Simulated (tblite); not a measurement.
## Geometry relaxation, with input and output: C$_{4}$H$_{5}$NSi (part 1 of 2)

C$_{4}$H$_{5}$NSi, SMILES C#C[SiH2]CC#N, computed with GFN2-xTB geometry optimisation, gas phase (tblite 0.8.0).

It belongs to a series of runs on one base structure; here: H on Si replaced by CH2CN.

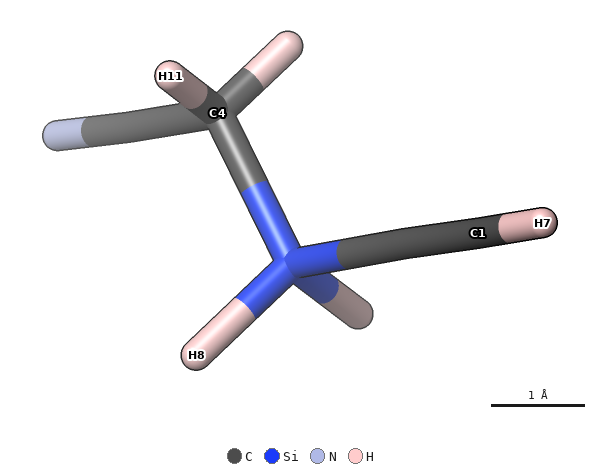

**Figure 1.** The structure as given in the input (stick view, seen at a tilt; atoms are numbered from 1 in the order of the input). Bond lengths as drawn: C–C 1.20 to 1.48 Å, C–H 1.07 to 1.09 Å, C–N 1.16 Å, C–Si 1.87 to 1.88 Å and H–Si 1.48 to 1.49 Å.

### Input
```
{"job": {"kind": "relax", "xc": "GFN2-xTB", "basis": "xTB"}, "charge": 0, "multiplicity": 1}
C      2.441100     1.554700    -0.964100
C      1.650800     0.874600    -0.368000
Si     0.450900    -0.209400     0.593000
C     -1.200900    -0.284200    -0.283500
C     -2.156300    -1.129400     0.462100
N     -2.926800    -1.788300     1.020200
H      3.127600     2.170000    -1.499800
H      0.277200     0.362000     1.957900
H      1.023400    -1.571100     0.726900
H     -1.067900    -0.692200    -1.281600
H     -1.613600     0.716100    -0.389000
```

The first line tells a small driver script what to run in tblite; the rest is the geometry in Å.

Command:
```bash
OMP_NUM_THREADS=1 python <driver script> task.json out
```

### Output
```
step      E/eV     max force
  0    -425.51822    1.824
  1    -425.56268    3.091
  2    -425.59228    1.786
  3    -425.61437    1.051
  4    -425.61143    1.597
  5    -425.62607    0.290
  6    -425.62998    0.178
  7    -425.63470    0.270
  8    -425.63625    0.152
  9    -425.63791    0.103
 10    -425.63925    0.164
 11    -425.64021    0.133
 12    -425.64081    0.061
 13    -425.64137    0.081
 14    -425.64196    0.092
 15    -425.64242    0.081
 16    -425.64270    0.037
 17    -425.64290    0.037
 18    -425.64311    0.057
 19    -425.64337    0.059
 20    -425.64363    0.051
 21    -425.64388    0.042
 22    -425.64414    0.049
 23    -425.64448    0.062
 24    -425.64492    0.065
 25    -425.64535    0.062
 26    -425.64560    0.033
 27    -425.64570    0.029
 28    -425.64577    0.026
 29    -425.64587    0.038
 30    -425.64602    0.042
 31    -425.64618    0.037
 32    -425.64631    0.028
 33    -425.64640    0.029
 34    -425.64651    0.036
 35    -425.64664    0.037
 36    -425.64676    0.033
 37    -425.64683    0.029
 38    -425.64688    0.030
 39    -425.64696    0.036
 40    -425.64712    0.049
 41    -425.64733    0.049
 42    -425.64749    0.030
 43    -425.64755    0.016
 44    -425.64757    0.016
 45    -425.64759    0.018
 46    -425.64763    0.019
 47    -425.64766    0.013
 48    -425.64768    0.007
```

### Trajectory as extended XYZ (Å, eV, eV/Å), 42 of the 49 frames kept, from step=0 to step=48
```
11
Properties=species:S:1:pos:R:3:forces:R:3 step=0 energy=-425.51822
C     2.4411    1.5547   -0.9641    0.3190   0.3410  -0.3000
C     1.6508    0.8746   -0.3680   -0.5890  -0.4620   0.3320
Si    0.4509   -0.2094    0.5930    1.4220   0.1520   0.8260
C    -1.2009   -0.2842   -0.2835   -1.3740  -0.7950   0.4260
C    -2.1563   -1.1294    0.4621   -0.3100  -0.0440  -0.1430
N    -2.9268   -1.7883    1.0202    1.2790   1.0220  -0.8040
H     3.1276    2.1700   -1.4998   -0.2990  -0.2960   0.2590
H     0.2772    0.3620    1.9579    0.0100  -0.0550  -0.3830
H     1.0234   -1.5711    0.7269   -0.1050   0.2490  -0.1370
H    -1.0679   -0.6922   -1.2816   -0.1430  -0.1610  -0.1200
H    -1.6136    0.7161   -0.3890   -0.2100   0.0490   0.0440
11
Properties=species:S:1:pos:R:3:forces:R:3 step=1 energy=-425.56268
C     2.4456    1.5595   -0.9684   -1.2950  -1.0700   0.9360
C     1.6424    0.8680   -0.3632    0.9500   0.8560  -0.8040
Si    0.4712   -0.2072    0.6048    0.4130  -0.0400   0.4210
C    -1.2206   -0.2955   -0.2774   -0.3410  -0.2950   0.2410
C    -2.1607   -1.1301    0.4600    1.8400   1.8030  -1.7090
N    -2.9085   -1.7737    1.0087   -1.2380  -1.1440   1.0410
H     3.1233    2.1657   -1.4961    0.0230   0.0040  -0.0080
H     0.2774    0.3612    1.9524    0.0170   0.0270  -0.1720
H     1.0219   -1.5675    0.7249   -0.0110   0.1020  -0.1020
H    -1.0699   -0.6945   -1.2833   -0.1830  -0.1230   0.0690
H    -1.6166    0.7168   -0.3884   -0.1760  -0.1200   0.0880
11
Properties=species:S:1:pos:R:3:forces:R:3 step=2 energy=-425.59228
C     2.4366    1.5530   -0.9628    0.0350   0.0750  -0.0640
C     1.6446    0.8708   -0.3672   -0.1870  -0.1390   0.0870
Si    0.4931   -0.2057    0.6194   -0.2230  -0.0430  -0.1030
C    -1.2412   -0.3084   -0.2697    1.1330   0.7840  -0.5740
C    -2.1460   -1.1125    0.4411   -1.3140  -0.9750   0.7170
N    -2.9050   -1.7725    1.0091    0.8530   0.6650  -0.5100
H     3.1198    2.1621   -1.4929   -0.1260  -0.1200   0.0920
H     0.2777    0.3608    1.9459    0.0100   0.1380   0.0910
H     1.0204   -1.5634    0.7222    0.0930  -0.0770  -0.0720
H    -1.0735   -0.6978   -1.2841   -0.1710  -0.0680   0.2210
H    -1.6210    0.7162   -0.3869   -0.1020  -0.2410   0.1150
11
Properties=species:S:1:pos:R:3:forces:R:3 step=4 energy=-425.61143
C     2.4395    1.5564   -0.9657   -1.0730  -0.8920   0.7770
C     1.6389    0.8662   -0.3637    0.7770   0.6970  -0.6440
Si    0.4828   -0.2070    0.6138    0.1330  -0.0690   0.2210
C    -1.2148   -0.2927   -0.2790   -0.1840  -0.2120   0.2220
C    -2.1546   -1.1169    0.4428    0.0230   0.0950  -0.1460
N    -2.9051   -1.7739    1.0114    0.3870   0.2970  -0.2200
H     3.1174    2.1599   -1.4913    0.0790   0.0630  -0.0640
H     0.2779    0.3643    1.9492    0.0120   0.0680  -0.0410
H     1.0231   -1.5660    0.7209    0.0340   0.0150  -0.0750
H    -1.0769   -0.6991   -1.2797   -0.0710  -0.0970  -0.0650
H    -1.6231    0.7115   -0.3846   -0.1180   0.0330   0.0350
11
Properties=species:S:1:pos:R:3:forces:R:3 step=5 energy=-425.62607
C     2.4345    1.5526   -0.9623   -0.2140  -0.1480   0.1290
C     1.6409    0.8683   -0.3660    0.0300   0.0450  -0.0680
Si    0.4878   -0.2070    0.6176    0.0070  -0.0380   0.0650
C    -1.2192   -0.2963   -0.2761    0.1150   0.0300   0.0150
C    -2.1534   -1.1144    0.4393    0.0700   0.1200  -0.1530
N    -2.9001   -1.7703    1.0089    0.1340   0.0790  -0.0340
H     3.1166    2.1590   -1.4906   -0.0560  -0.0540   0.0370
H     0.2781    0.3648    1.9479    0.0130   0.0930   0.0200
H     1.0232   -1.5653    0.7198    0.0600  -0.0260  -0.0660
H    -1.0781   -0.7005   -1.2803   -0.0730  -0.0700   0.0100
H    -1.6248    0.7116   -0.3841   -0.0860  -0.0310   0.0470
11
Properties=species:S:1:pos:R:3:forces:R:3 step=6 energy=-425.62998
C     2.4312    1.5508   -0.9608   -0.0130   0.0220  -0.0200
C     1.6394    0.8675   -0.3662   -0.1330  -0.1000   0.0640
Si    0.4900   -0.2075    0.6201   -0.0340  -0.0370   0.0310
C    -1.2167   -0.2957   -0.2757    0.1190   0.0690  -0.0440
C    -2.1524   -1.1113    0.4349    0.0820   0.0870  -0.0930
N    -2.8956   -1.7675    1.0076    0.0660   0.0330  -0.0040
H     3.1145    2.1569   -1.4891   -0.0690  -0.0630   0.0430
H     0.2784    0.3670    1.9478    0.0130   0.0930   0.0390
H     1.0245   -1.5655    0.7180    0.0650  -0.0390  -0.0570
H    -1.0804   -0.7025   -1.2798   -0.0430  -0.0460   0.0080
H    -1.6274    0.7105   -0.3827   -0.0530  -0.0200   0.0340
11
Properties=species:S:1:pos:R:3:forces:R:3 step=7 energy=-425.63470
C     2.4248    1.5477   -0.9582    0.0980   0.1070  -0.0960
C     1.6343    0.8644   -0.3654   -0.1880  -0.1520   0.1200
Si    0.4926   -0.2094    0.6251   -0.0800  -0.0460   0.0150
C    -1.2091   -0.2926   -0.2765    0.0260   0.0670  -0.0970
C    -2.1495   -1.1048    0.4259    0.0930   0.0100   0.0370
N    -2.8863   -1.7619    1.0050   -0.0070  -0.0050   0.0100
H     3.1094    2.1521   -1.4856   -0.0580  -0.0440   0.0260
H     0.2793    0.3729    1.9485    0.0130   0.0770   0.0510
H     1.0282   -1.5669    0.7136    0.0630  -0.0480  -0.0370
H    -1.0853   -0.7069   -1.2788    0.0250   0.0030  -0.0260
H    -1.6329    0.7081   -0.3796    0.0140   0.0300  -0.0030
11
Properties=species:S:1:pos:R:3:forces:R:3 step=8 energy=-425.63625
C     2.4219    1.5465   -0.9572    0.0310   0.0440  -0.0430
C     1.6310    0.8622   -0.3644   -0.1080  -0.0850   0.0660
Si    0.4922   -0.2110    0.6275   -0.0710  -0.0440   0.0240
C    -1.2057   -0.2904   -0.2782   -0.0340   0.0340  -0.0780
C    -2.1471   -1.1022    0.4230    0.0840  -0.0170   0.0750
N    -2.8823   -1.7595    1.0039   -0.0120  -0.0040   0.0040
H     3.1067    2.1498   -1.4840   -0.0420  -0.0260   0.0110
H     0.2798    0.3765    1.9496    0.0130   0.0590   0.0390
H     1.0307   -1.5682    0.7112    0.0520  -0.0390  -0.0270
H    -1.0868   -0.7086   -1.2789    0.0500   0.0240  -0.0490
H    -1.6349    0.7077   -0.3785    0.0360   0.0550  -0.0230
11
Properties=species:S:1:pos:R:3:forces:R:3 step=9 energy=-425.63791
C     2.4180    1.5449   -0.9560   -0.0680  -0.0480   0.0350
C     1.6265    0.8592   -0.3631    0.0010   0.0060  -0.0080
Si    0.4900   -0.2138    0.6305   -0.0350  -0.0300   0.0340
C    -1.2031   -0.2877   -0.2814   -0.0730  -0.0090  -0.0330
C    -2.1427   -1.0999    0.4218    0.0500  -0.0350   0.0830
N    -2.8784   -1.7569    1.0028   -0.0020   0.0010   0.0020
H     3.1033    2.1469   -1.4823   -0.0290  -0.0110  -0.0020
H     0.2807    0.3815    1.9516    0.0110   0.0290   0.0120
H     1.0344   -1.5704    0.7082    0.0300  -0.0160  -0.0140
H    -1.0873   -0.7099   -1.2802    0.0630   0.0440  -0.0650
H    -1.6361    0.7086   -0.3778    0.0520   0.0700  -0.0440
11
Properties=species:S:1:pos:R:3:forces:R:3 step=11 energy=-425.64021
C     2.4106    1.5414   -0.9536   -0.0930  -0.0760   0.0560
C     1.6195    0.8545   -0.3606    0.0450   0.0400  -0.0300
Si    0.4850   -0.2188    0.6356    0.0270   0.0050   0.0150
C    -1.2034   -0.2845   -0.2872   -0.0140  -0.0260   0.0330
C    -2.1342   -1.0989    0.4249   -0.0350  -0.0160   0.0030
N    -2.8741   -1.7544    1.0022    0.0230  -0.0070   0.0270
H     3.0968    2.1425   -1.4801   -0.0360  -0.0130   0.0000
H     0.2824    0.3893    1.9549    0.0030  -0.0190  -0.0280
H     1.0408   -1.5740    0.7036   -0.0120   0.0240   0.0050
H    -1.0838   -0.7084   -1.2857    0.0400   0.0620  -0.0290
H    -1.6342    0.7139   -0.3800    0.0520   0.0250  -0.0510
11
Properties=species:S:1:pos:R:3:forces:R:3 step=12 energy=-425.64081
C     2.4082    1.5399   -0.9528   -0.0390  -0.0300   0.0160
C     1.6178    0.8534   -0.3598    0.0030   0.0030   0.0020
Si    0.4840   -0.2199    0.6369    0.0230   0.0080   0.0000
C    -1.2045   -0.2843   -0.2882    0.0240  -0.0090   0.0300
C    -2.1326   -1.0994    0.4264   -0.0500   0.0030  -0.0350
N    -2.8733   -1.7545    1.0030    0.0270  -0.0120   0.0360
H     3.0943    2.1412   -1.4796   -0.0410  -0.0160   0.0030
H     0.2829    0.3907    1.9551    0.0000  -0.0240  -0.0250
H     1.0420   -1.5744    0.7028   -0.0170   0.0250   0.0090
H    -1.0815   -0.7061   -1.2880    0.0240   0.0560   0.0010
H    -1.6320    0.7162   -0.3820    0.0450  -0.0050  -0.0380
11
Properties=species:S:1:pos:R:3:forces:R:3 step=13 energy=-425.64137
C     2.4055    1.5383   -0.9520    0.0180   0.0200  -0.0260
C     1.6161    0.8522   -0.3588   -0.0400  -0.0330   0.0340
Si    0.4837   -0.2207    0.6381    0.0040   0.0020  -0.0100
C    -1.2049   -0.2844   -0.2885    0.0470   0.0090   0.0150
C    -2.1322   -1.0997    0.4271   -0.0490   0.0200  -0.0610
N    -2.8722   -1.7549    1.0046    0.0290  -0.0130   0.0380
H     3.0912    2.1396   -1.4791   -0.0380  -0.0140   0.0010
H     0.2834    0.3913    1.9548   -0.0030  -0.0220  -0.0100
H     1.0428   -1.5742    0.7023   -0.0160   0.0150   0.0130
H    -1.0789   -0.7029   -1.2900    0.0110   0.0430   0.0260
H    -1.6290    0.7180   -0.3846    0.0370  -0.0270  -0.0190
11
Properties=species:S:1:pos:R:3:forces:R:3 step=14 energy=-425.64196
C     2.4022    1.5364   -0.9511    0.0540   0.0520  -0.0530
C     1.6138    0.8507   -0.3574   -0.0600  -0.0510   0.0470
Si    0.4835   -0.2216    0.6395   -0.0210  -0.0090  -0.0120
C    -1.2044   -0.2842   -0.2885    0.0430   0.0190  -0.0030
C    -2.1327   -1.0995    0.4263   -0.0350   0.0290  -0.0670
N    -2.8699   -1.7552    1.0068    0.0290  -0.0070   0.0290
H     3.0870    2.1376   -1.4785   -0.0260  -0.0030  -0.0090
H     0.2838    0.3918    1.9543   -0.0070  -0.0170   0.0110
H     1.0434   -1.5738    0.7019   -0.0110  -0.0030   0.0170
H    -1.0761   -0.6988   -1.2916    0.0070   0.0220   0.0380
H    -1.6253    0.7194   -0.3876    0.0260  -0.0330   0.0020
11
Properties=species:S:1:pos:R:3:forces:R:3 step=15 energy=-425.64242
C     2.3990    1.5347   -0.9505    0.0470   0.0460  -0.0480
C     1.6114    0.8490   -0.3560   -0.0420  -0.0350   0.0320
Si    0.4830   -0.2228    0.6408   -0.0330  -0.0170  -0.0030
C    -1.2030   -0.2837   -0.2885    0.0170   0.0170  -0.0160
C    -2.1337   -1.0986    0.4241   -0.0170   0.0250  -0.0490
N    -2.8667   -1.7552    1.0090    0.0280   0.0040   0.0110
H     3.0828    2.1357   -1.4781   -0.0100   0.0110  -0.0220
H     0.2841    0.3921    1.9541   -0.0110  -0.0140   0.0270
H     1.0439   -1.5735    0.7016   -0.0070  -0.0210   0.0210
H    -1.0736   -0.6950   -1.2923    0.0110  -0.0010   0.0280
H    -1.6218    0.7201   -0.3901    0.0160  -0.0160   0.0170
11
Properties=species:S:1:pos:R:3:forces:R:3 step=16 energy=-425.64270
C     2.3971    1.5338   -0.9504    0.0140   0.0180  -0.0230
C     1.6097    0.8479   -0.3551   -0.0070  -0.0040   0.0050
Si    0.4823   -0.2238    0.6418   -0.0250  -0.0160   0.0080
C    -1.2017   -0.2831   -0.2887   -0.0090   0.0080  -0.0180
C    -2.1346   -1.0974    0.4216   -0.0030   0.0140  -0.0230
N    -2.8639   -1.7549    1.0104    0.0230   0.0100  -0.0030
H     3.0801    2.1348   -1.4783   -0.0010   0.0190  -0.0290
H     0.2840    0.3921    1.9545   -0.0130  -0.0150   0.0310
H     1.0441   -1.5738    0.7018   -0.0060  -0.0280   0.0230
H    -1.0721   -0.6930   -1.2923    0.0180  -0.0150   0.0070
H    -1.6196    0.7202   -0.3912    0.0080   0.0090   0.0200
11
Properties=species:S:1:pos:R:3:forces:R:3 step=18 energy=-425.64311
C     2.3948    1.5331   -0.9511   -0.0400  -0.0280   0.0170
C     1.6079    0.8468   -0.3541    0.0390   0.0320  -0.0270
Si    0.4803   -0.2259    0.6436    0.0210   0.0010   0.0170
C    -1.2007   -0.2820   -0.2900   -0.0180   0.0000  -0.0100
C    -2.1359   -1.0952    0.4174    0.0100  -0.0060   0.0160
N    -2.8592   -1.7540    1.0119    0.0040   0.0090  -0.0130
H     3.0767    2.1348   -1.4804   -0.0070   0.0120  -0.0230
H     0.2831    0.3911    1.9568   -0.0140  -0.0230   0.0180
H     1.0438   -1.5758    0.7035   -0.0140  -0.0180   0.0230
H    -1.0690   -0.6914   -1.2922    0.0210  -0.0210  -0.0280
H    -1.6165    0.7212   -0.3913   -0.0020   0.0400   0.0090
11
Properties=species:S:1:pos:R:3:forces:R:3 step=19 energy=-425.64337
C     2.3933    1.5328   -0.9520   -0.0460  -0.0310   0.0210
C     1.6072    0.8464   -0.3536    0.0400   0.0300  -0.0240
Si    0.4792   -0.2273    0.6450    0.0420   0.0120   0.0130
C    -1.2007   -0.2812   -0.2912    0.0000   0.0030  -0.0040
C    -2.1364   -1.0939    0.4151    0.0170  -0.0110   0.0280
N    -2.8565   -1.7534    1.0128   -0.0080   0.0060  -0.0160
H     3.0742    2.1352   -1.4825   -0.0180   0.0010  -0.0130
H     0.2821    0.3895    1.9589   -0.0130  -0.0270   0.0060
H     1.0431   -1.5777    0.7055   -0.0200  -0.0060   0.0210
H    -1.0661   -0.6908   -1.2929    0.0130  -0.0150  -0.0330
H    -1.6141    0.7230   -0.3912   -0.0060   0.0380   0.0000
11
Properties=species:S:1:pos:R:3:forces:R:3 step=20 energy=-425.64363
C     2.3915    1.5324   -0.9530   -0.0320  -0.0170   0.0100
C     1.6066    0.8460   -0.3530    0.0230   0.0110  -0.0070
Si    0.4788   -0.2285    0.6466    0.0480   0.0180   0.0040
C    -1.2007   -0.2802   -0.2927    0.0230   0.0080   0.0020
C    -2.1366   -1.0927    0.4132    0.0260  -0.0080   0.0280
N    -2.8538   -1.7529    1.0136   -0.0170   0.0040  -0.0180
H     3.0710    2.1357   -1.4851   -0.0280  -0.0100  -0.0040
H     0.2807    0.3872    1.9614   -0.0110  -0.0290  -0.0040
H     1.0419   -1.5798    0.7082   -0.0230   0.0060   0.0180
H    -1.0626   -0.6902   -1.2941   -0.0010  -0.0030  -0.0220
H    -1.6115    0.7256   -0.3912   -0.0070   0.0190  -0.0080
11
Properties=species:S:1:pos:R:3:forces:R:3 step=21 energy=-425.64388
C     2.3894    1.5320   -0.9540   -0.0090   0.0050  -0.0080
C     1.6062    0.8456   -0.3523    0.0000  -0.0120   0.0150
Si    0.4792   -0.2294    0.6482    0.0330   0.0160  -0.0050
C    -1.2003   -0.2791   -0.2941    0.0400   0.0110   0.0070
C    -2.1363   -1.0918    0.4119    0.0360   0.0010   0.0200
N    -2.8516   -1.7523    1.0141   -0.0200   0.0040  -0.0200
H     3.0675    2.1360   -1.4875   -0.0320  -0.0140   0.0000
H     0.2792    0.3845    1.9637   -0.0090  -0.0260  -0.0070
H     1.0404   -1.5817    0.7111   -0.0230   0.0120   0.0140
H    -1.0592   -0.6895   -1.2957   -0.0140   0.0110  -0.0020
H    -1.6090    0.7284   -0.3914   -0.0050  -0.0080  -0.0140
11
Properties=species:S:1:pos:R:3:forces:R:3 step=22 energy=-425.64414
C     2.3870    1.5316   -0.9550    0.0130   0.0240  -0.0240
C     1.6059    0.8451   -0.3514   -0.0170  -0.0310   0.0330
Si    0.4802   -0.2300    0.6498    0.0050   0.0070  -0.0110
C    -1.1991   -0.2777   -0.2954    0.0460   0.0100   0.0120
C    -2.1352   -1.0908    0.4111    0.0450   0.0120   0.0080
N    -2.8497   -1.7516    1.0140   -0.0180   0.0070  -0.0220
H     3.0633    2.1360   -1.4901   -0.0270  -0.0110  -0.0030
H     0.2774    0.3812    1.9659   -0.0060  -0.0210  -0.0060
H     1.0383   -1.5835    0.7143   -0.0190   0.0130   0.0110
H    -1.0562   -0.6887   -1.2972   -0.0230   0.0230   0.0200
H    -1.6067    0.7310   -0.3919    0.0010  -0.0340  -0.0170
11
Properties=species:S:1:pos:R:3:forces:R:3 step=23 energy=-425.64448
C     2.3836    1.5311   -0.9564    0.0270   0.0350  -0.0330
C     1.6057    0.8442   -0.3500   -0.0230  -0.0390   0.0420
Si    0.4818   -0.2306    0.6517   -0.0300  -0.0070  -0.0110
C    -1.1966   -0.2759   -0.2967    0.0380   0.0030   0.0170
C    -2.1328   -1.0893    0.4102    0.0480   0.0210  -0.0040
N    -2.8474   -1.7502    1.0131   -0.0120   0.0120  -0.0260
H     3.0575    2.1358   -1.4934   -0.0160  -0.0010  -0.0120
H     0.2751    0.3766    1.9685   -0.0020  -0.0110  -0.0010
H     1.0354   -1.5854    0.7185   -0.0100   0.0090   0.0070
H    -1.0530   -0.6874   -1.2989   -0.0280   0.0330   0.0390
H    -1.6039    0.7337   -0.3927    0.0080  -0.0540  -0.0180
11
Properties=species:S:1:pos:R:3:forces:R:3 step=25 energy=-425.64535
C     2.3737    1.5300   -0.9608    0.0070   0.0130  -0.0100
C     1.6054    0.8407   -0.3447    0.0140  -0.0100   0.0200
Si    0.4844   -0.2330    0.6570   -0.0550  -0.0260   0.0100
C    -1.1875   -0.2708   -0.2992   -0.0080  -0.0150   0.0180
C    -2.1240   -1.0841    0.4076    0.0200   0.0150  -0.0130
N    -2.8407   -1.7446    1.0085   -0.0030   0.0150  -0.0250
H     3.0405    2.1356   -1.5038    0.0070   0.0200  -0.0300
H     0.2686    0.3636    1.9761    0.0040   0.0130   0.0120
H     1.0268   -1.5906    0.7305    0.0120  -0.0100  -0.0050
H    -1.0458   -0.6821   -1.3014   -0.0140   0.0280   0.0340
H    -1.5960    0.7380   -0.3958    0.0150  -0.0440  -0.0110
```

The GFN2-xTB geometry optimisation behind this (11 atoms in its input) needed 0.67 s of wall time on one thread of Intel Xeon at 2.5 GHz, with a peak memory of 0.18 GiB. The host was shared with other jobs, which can slow a run.
